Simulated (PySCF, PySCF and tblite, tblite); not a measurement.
# 1,3-Pentadiene, (Z)- (C5H8): conformers and averaged spectra, part 2 of 2

PySCF and tblite. Atoms count from 0.

## 10. Couplings, conformer 2: B3LYP/6-31G*+pcJ-1

Job settings and geometry (Å):

```
{"job": {"xc": "B3LYP", "basis": {"default": "6-31G*", "H": "pcJ-1"}, "nuclei": ["H", "F", "P", "Si", "B"], "kind": "j"}, "charge": 0, "multiplicity": 1}
C      1.580497     1.081827    -0.271970
C      1.434010    -0.242012    -0.119407
C      0.329371    -0.941906     0.536447
C     -0.976926    -0.619766     0.528158
C     -1.630558     0.518956    -0.179606
H      0.857906     1.797801     0.127787
H      2.455444     1.493372    -0.781643
H      2.237635    -0.890331    -0.492091
H      0.610713    -1.861522     1.062958
H     -1.647992    -1.283424     1.086341
H     -2.595071     0.206788    -0.609838
H     -1.852607     1.349640     0.513401
H     -0.997952     0.921516    -0.984086
```

Log:

```text
coarse grid: 10392 points
cycle   1  E = -195.3037697144  dE =  3.579e-01  |g| = 4.104e-01  |ddm| = 2.977e+00
cycle   2  E = -195.2984196161  dE =  5.350e-03  |g| = 4.386e-01  |ddm| = 8.115e-01
cycle   3  E = -195.3524890864  dE = -5.407e-02  |g| = 2.260e-02  |ddm| = 4.345e-01
cycle   4  E = -195.3525665773  dE = -7.749e-05  |g| = 1.404e-02  |ddm| = 3.333e-02
cycle   5  E = -195.3526003983  dE = -3.382e-05  |g| = 7.775e-03  |ddm| = 1.681e-02
cycle   6  E = -195.3526160680  dE = -1.567e-05  |g| = 1.249e-03  |ddm| = 7.330e-03
cycle   7  E = -195.3526164926  dE = -4.245e-07  |g| = 1.539e-04  |ddm| = 1.269e-03
final grid: 99016 points
cycle   8  E = -195.3135848520  dE = -3.008e-05  |g| = 5.820e-03  |ddm| = 2.394e-02
cycle   9  E = -195.3135833396  dE =  1.512e-06  |g| = 6.311e-03  |ddm| = 1.095e-02
cycle  10  E = -195.3135943744  dE = -1.103e-05  |g| = 4.155e-04  |ddm| = 5.882e-03
cycle  11  E = -195.3135944016  dE = -2.722e-08  |g| = 2.567e-04  |ddm| = 5.564e-04
cycle  12  E = -195.3135944191  dE = -1.753e-08  |g| = 5.975e-05  |ddm| = 2.654e-04
cycle  13  E = -195.3135944201  dE = -9.452e-10  |g| = 1.461e-05  |ddm| = 6.697e-05
converged SCF energy = -195.3135944201

Indirect spin-spin couplings (Hz)
  i      j    bonds     total        FC       PSO       DSO        SD
  5 H    6 H    2      1.959     2.626     2.700    -3.368         -
  5 H    7 H    3     17.888    19.409     1.671    -3.192         -
  5 H    8 H    4     -2.470    -1.865     1.001    -1.606         -
  5 H    9 H    5      0.745     1.146     0.692    -1.093         -
  5 H   10 H    6     -0.627    -0.382     0.633    -0.878         -
  5 H   11 H    6     -1.310    -1.742    -0.958     1.390         -
  5 H   12 H    6      0.428    -0.291    -1.416     2.135         -
  6 H    7 H    3     12.641    13.089     0.106    -0.554         -
  6 H    8 H    4     -1.036    -0.451     1.103    -1.688         -
  6 H    9 H    5      0.487     1.035     0.959    -1.507         -
  6 H   10 H    6     -1.035    -0.670     0.774    -1.139         -
  6 H   11 H    6     -2.025    -1.729     0.575    -0.872         -
  7 H    8 H    3      6.409     6.372     0.303    -0.267         -
  7 H    9 H    4     -1.202    -0.656     1.091    -1.637         -
  7 H   10 H    5      1.401     1.821     0.816    -1.236         -
  7 H   11 H    5      2.780     3.270     0.917    -1.406         -
  8 H    9 H    3     13.168    13.448    -0.116    -0.163         -
  8 H   10 H    4     -2.136    -1.597     1.059    -1.598         -
  8 H   11 H    4     -5.681    -5.094     1.055    -1.642         -
  8 H   12 H    4     -1.911    -1.218     1.063    -1.756         -
  9 H   10 H    3      8.334     8.362     0.315    -0.344         -
  9 H   11 H    3      3.172     3.545     0.927    -1.301         -
  9 H   12 H    3     12.894    13.856     1.823    -2.786         -
 10 H   11 H    2    -20.536   -20.152     2.119    -2.503         -
 10 H   12 H    2    -12.937   -12.430     2.069    -2.576         -
 11 H   12 H    2    -17.316   -16.936     2.011    -2.391         -
```

It took 8.2 s on 1 thread of AMD EPYC 7B13, shared host; peak memory 0.75 GiB.

In short: HOMO -6.13 eV, LUMO -0.48 eV; dipole 0.23 D.

## 11. Averages: properties at PBE0/pcSseg-1

Job settings and geometry (Å):

```
{"job": {"study": "conf", "smiles": "C=C/C=C\\C", "search": {"seed": 5817, "n_embed": 60, "ff_keep": 14, "window": 3.0, "nmax": 3, "temps": [250, 273.15, 298.15, 323.15, 373.15], "t_ref": 298.15, "order": 0.001, "geom": true}, "level": {"nmr": {"xc": "PBE0", "basis": "pcSseg-1"}, "sp": {"xc": "B3LYP", "basis": "def2-TZVP"}, "j": {"xc": "B3LYP", "basis": {"default": "6-31G*", "H": "pcJ-1"}, "nuclei": ["H", "F", "P", "Si", "B"]}}, "kind": "conf"}, "charge": 0, "multiplicity": 1}
C     -2.439317    -0.342188     0.168938
C     -1.137980    -0.055978     0.323385
C     -0.116991    -0.351610    -0.667478
C      1.199250    -0.087571    -0.565983
C      1.908729     0.562039     0.573183
H     -2.813677    -0.828017    -0.737978
H     -3.173115    -0.101600     0.941508
H     -0.817033     0.430645     1.250794
H     -0.471638    -0.838160    -1.583396
H      1.832605    -0.378717    -1.412306
H      2.691228    -0.102908     0.976455
H      2.425480     1.478264     0.240512
H      1.240613     0.835003     1.400861
```

Log:

```text
conformer  sym    E(xTB)   E(DFT)   G(298.15 K)  weight  dipole/D
    1     Cs      0.000    0.000    0.000   0.9959    0.600
    2     C1      2.263    3.276    3.258   0.0041    0.339

mean shielding (ppm) by class
class atoms           250 K   273.15 K   298.15 K   323.15 K   373.15 K
  0 C  0             60.337     60.334     60.329     60.323     60.304
  1 C  1              45.26     45.257     45.254     45.248     45.233
  2 C  2             46.798     46.801     46.805     46.811     46.827
  3 C  3              48.36     48.358     48.355     48.351     48.339
  4 C  4            168.389    168.388    168.385    168.382    168.372
  5 H  5             25.878     25.878     25.878     25.878     25.879
  6 H  6             25.922     25.922     25.921     25.921     25.919
  7 H  7             24.405     24.406     24.407     24.409     24.413
  8 H  8             25.173     25.173     25.173     25.173     25.174
  9 H  9             25.664     25.663     25.663     25.662      25.66
 10 H  10,11,12      29.394     29.394     29.394     29.393     29.393
```

The search (ETKDG and KDG, MMFF94s, GFN2-xTB) embedded 60 structures, kept 2 distinct ones after the force field and 2 after xTB; 2 were carried on (window 3.0 kcal/mol at the search's own energies). Energies: B3LYP/def2-TZVP with D3(BJ).

Conformer by conformer (298 K):

| no. | group | mirror pair | ΔE xTB | ΔE DFT | ΔG | weight (%) | μ (D) | C0–C1–C2–C3 (°) | A, B, C (GHz) |
| --- | --- | --- | --- | --- | --- | --- | --- | --- | --- |
| 1 | Cs | no | 0.00 | 0.00 | 0.00 | 99.6 | 0.60 | 180 | 15.85, 2.65, 2.30 |
| 2 | C1 | yes | 2.26 | 3.28 | 3.26 | 0.4 | 0.34 | 36 | 8.85, 3.84, 2.80 |

Energies in kcal/mol. ΔG holds xTB vibrations and rotation, symmetry numbers and mirror pairs.

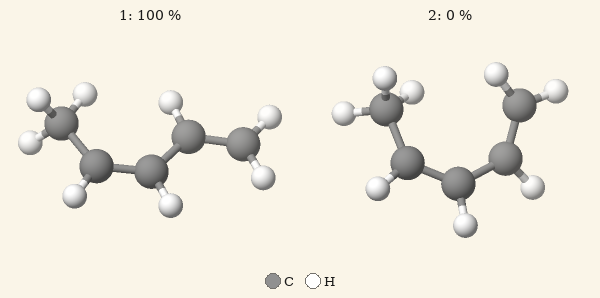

The conformers with their weights.

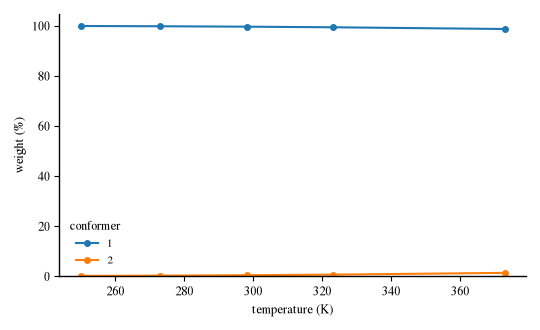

Weights against temperature.

Other ways of weighting, at the same temperature:

```csv
scheme,1,2,mean μ (D)
DFT free energy,100,0,0.60
"DFT energy, symmetry counted",99,1,0.60
DFT energy alone,100,0,0.60
"xTB energy, symmetry counted",96,4,0.59
xTB free energy,98,2,0.59
lowest conformer only,100,0,0.60
equal weights,50,50,0.47
conformers found from three starts alone,100,0,0.60
```

Shifts against references run at the same level (¹H TMS 31.27, ¹³C TMS 184.4 ppm of shielding), by class of atoms, at 298 K:

```
        atoms                           environment  no. 1  no. 2  average
           C1                             alkene CH  139.1  141.4    139.2
           C2                             alkene CH  137.6  135.2    137.6
           C3                             alkene CH  136.0  137.8    136.1
           C0                  terminal =CH2 carbon  124.1  126.8    124.1
           C4                 allylic methyl carbon   16.0   17.5     16.0
           H7              hydrogen on an alkene CH   6.86   6.25     6.86
           H8              hydrogen on an alkene CH   6.09   6.04     6.09
           H9              hydrogen on an alkene CH   5.60   5.90     5.60
           H5    hydrogen on a terminal =CH2 carbon   5.39   5.32     5.39
           H6    hydrogen on a terminal =CH2 carbon   5.34   5.62     5.35
H10, H11, H12  hydrogen on an allylic methyl carbon   1.87   1.94     1.87
```

Couplings (Hz, B3LYP/6-31G*+pcJ-1; one pair named for each class), from conformers that hold 100 % of the weight:

```
   pair  bonds  no. 1  no. 2  average
H10–H11      2  -17.1  -16.9    -17.1
  H5–H6      2    1.5    2.0      1.5
  H5–H7      3   16.7   17.9     16.7
  H8–H9      3   12.5   13.2     12.5
  H6–H7      3   11.4   12.6     11.4
  H7–H8      3   11.3    6.4     11.3
 H9–H10      3    8.4    8.1      8.4
 H8–H10      4   -3.0   -3.2     -3.0
  H7–H9      4   -2.1   -1.2     -2.1
  H6–H8      4   -1.6   -1.0     -1.6
  H5–H8      4   -0.6   -2.5     -0.6
```

Effective distances for nuclear Overhauser effects, ⟨r⁻⁶⟩^(−1/6) over all pairs of two classes (Å): H5···H6 1.86; H8···H9 2.36; H6···H7 2.44; H5···H8 2.49; H7···H10 2.49; H9···H10 2.67; H5···H7 3.09; H7···H8 3.12.

## 12. What came out

This closing draws on all 2 parts.

| quantity | value |
| --- | --- |
| conformers | 2; the first in weight is no. 1 (Cs), 100 % at 298 K |
| root-mean-square dipole | 0.60 D |
| averaged ¹³C shifts (PBE0/pcSseg-1) | 139.2, 137.6, 136.1, 124.1, 16.0 ppm |
| averaged ¹H shifts (PBE0/pcSseg-1) | 6.86, 6.09, 5.60, 5.39, 5.35, 1.87 ppm |

In words: At 298 K conformer 1 holds 100 % of the ensemble (100 % at 250 K, 99 % at 373 K). Among vicinal couplings, H7–H8 differs most between the conformers listed (11.3 for no. 1, 6.4 for no. 2; average 11.3 Hz).
